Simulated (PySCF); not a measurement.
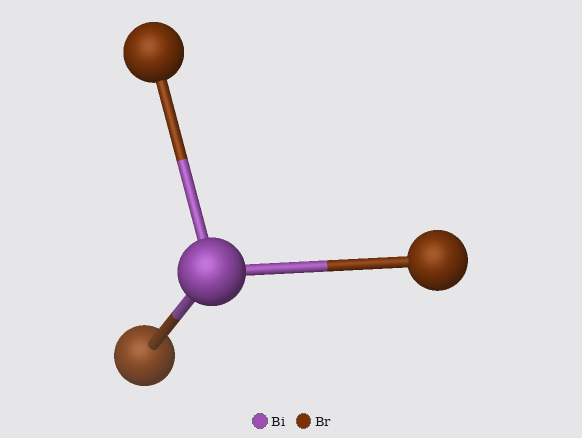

The geometry was computed by an optimisation with PBE/def2-SVP with core potentials.

Draw it as a skeletal formula.

SMILES: [Br][Bi]([Br])[Br]

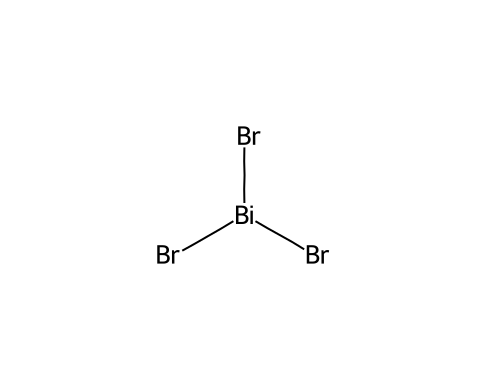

Time and hardware: the run behind this (4 atoms in its input) took 31 s (wall time) on 4 threads (processor not recorded).
